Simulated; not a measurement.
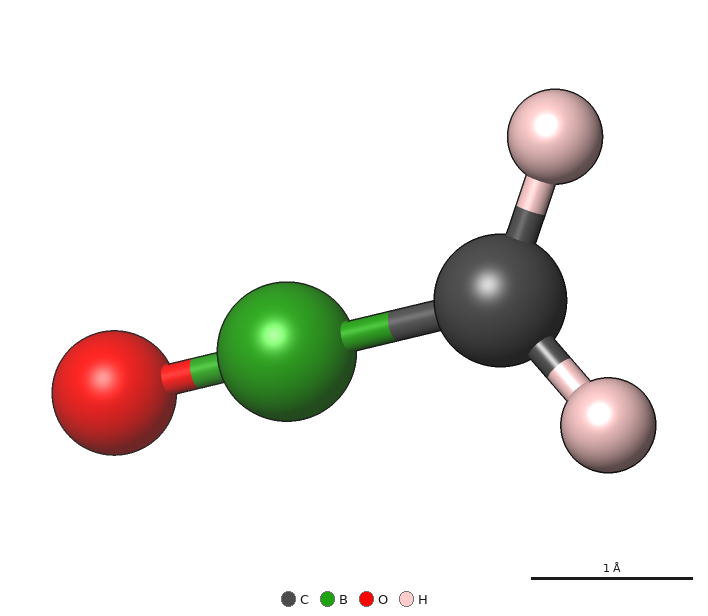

Rendered structure (ball-and-stick style). Every bond is drawn as one stick, whatever its order.

The species is neutral and a spin doublet. Computed geometry: PBE0-D4/def2-TZVP optimisation. No frequency run is at hand to confirm it as a minimum.

Which formula does it have?

Answer. CH2BO, 5 atoms: 1 carbon, 2 hydrogen, 1 boron and 1 oxygen.

Count the bonded pairs by element.

Answer. 2 C–H, 1 C–B, 1 B–O. Sticks follow a distance rule.

The parts below concern this one geometry. Atoms keep their numbers from picture to picture.

Charges

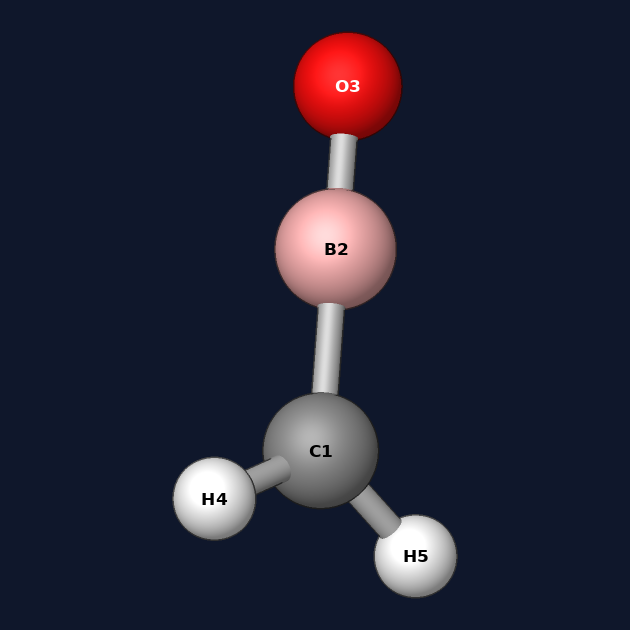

The questions are on Mulliken charges. No frequency run is at hand to confirm it as a minimum. Method: UKS PBE0-D4/def2-TZVP.

Which atom carries the highest charge (most positive or least negative)?

Answer. H4, H5 (0.17 e).

And the lowest?

Answer. C1 (−0.31 e).

Give the Mulliken charges atom by atom.

```tsv
atom	value (e)
C1	−0.31
B2	0.15
O3	−0.18
H4	0.17
H5	0.17
```

Dipole moment

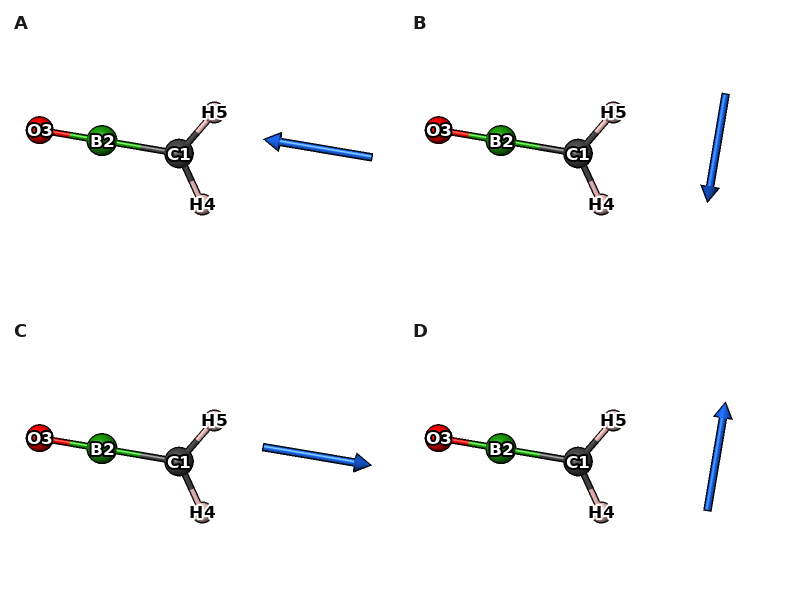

The same molecule four times, each with an arrow. No frequency run is at hand to confirm it as a minimum. Level of theory: UKS PBE0-D4/def2-TZVP.

Which arrow points along the dipole moment, from the negative to the positive end?

Answer. C. The dipole moment is 3.66 D; it points from the side of O3 to the side of H4, H5 (the outermost atoms at the two ends).

Electronic properties

No frequency run is at hand to confirm it as a minimum. Properties computed with UHF-CCSD(T), frozen core/def2-TZVPP.

Give the ⟨S²⟩ of the determinant at this level.

Answer. 0.767.

Give the T1 diagnostic at this level.

Answer. 0.020.

Mulliken values depend strongly on the basis set and can even reverse the polarity of a bond.

Wall times with 5 atoms in the input: CCSD(T)/def2-TZVPP, 8.5 s; PBE0-D4/def2-TZVP, 9 s. They ran on 2 threads of Arm Neoverse V2. Launch command: `dft run in.yaml --threads 2 --pin off --events-out ev --progress --plain --max-ram 4352MiB`. The times give a sense of scale, and aren't a controlled comparison. The hosts were shared with other jobs. The program was a development build.
